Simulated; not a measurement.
# Is the response still linear at 0.5 V/Å? 1T-HfS2 under 1T-HgI2, AC

The dipole of a slab grows in proportion to a weak field along its normal. Does the weak-field slope carry to a strong field?

**Method.** Plane waves with PAW datasets (the program's set soft_2), PBE-D3(BJ); atoms held at their relaxed places, 18 Å of vacuum, dipole correction, cell area 12.90 Å², 18×18 k-points, smearing 0.02585 eV. Without field the slab has a gap of 0.31 eV.

```tsv
run	field (V/Å)	dipole (e·Å)
run 1	−0.10	−0.07495
run 2	0.00	0.00363
run 3	0.10	0.08312
run 4	0.50	?
```

**Question.** What value belongs in the row marked “?”, and how far can the other rows tell?

A least-squares line through the 3 rows shown has slope 0.790350 and intercept 0.003933; no row lies more than 0.00030 e·Å off it. A perfect conductor with that slope would be 180.95 × 0.79035 / 12.90 = 11.09 Å thick. At 0.50 it gives 0.790350 × 0.50 + 0.003933 = 0.39911 e·Å, beyond the rows fitted. Rounding and scatter of the rows alone allow about ±0.00151 e·Å there.

The run itself gives 0.42162 e·Å: a miss of +0.02251 e·Å. That is 5.7 % of the induced dipole, a departure from the straight line; meanwhile the gap has gone from 0.31 eV to under 0.05 eV.

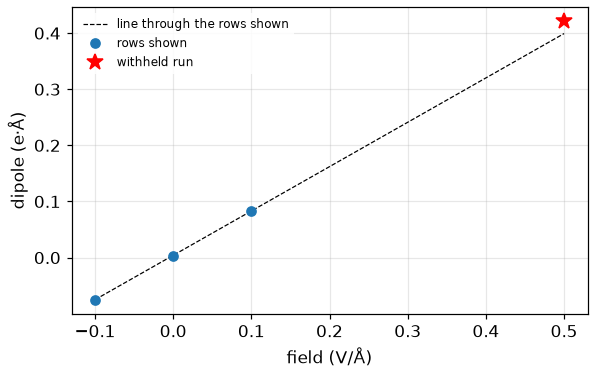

The fit and the withheld run.

Caveats: Ions are held, so this is the electronic response. Of the series that stay linear within 1 %, this collection keeps about one in seven, and it keeps all that bend. With a small gap or none the response hangs on mesh and smearing, which were not varied here. Spin-orbit coupling is left out, which changes the bands of elements this heavy.

Wall times in the study that this comes from, which may hold more runs than are used here (PBE-D3(BJ), HfHgS2I2, 6 atoms, cutoff 420 eV), all on 4 threads of Arm Neoverse V2, shared host:

| run | k-mesh | runs | wall time |
| --- | --- | --- | --- |
| cell relaxation | 12×12×1 | 1 | 3 min |
| SCF, bands and DOS | 18×18×1 | 2 | 43 to 46 s each |
| SCF and bands | 18×18×1 | 3 | 37 to 40 s each |

[Logs are printed without paths, hosts, clocks, repeated set-up lines and the standing remarks that a program may print on its own settings, such as how far it seeks lower states.]
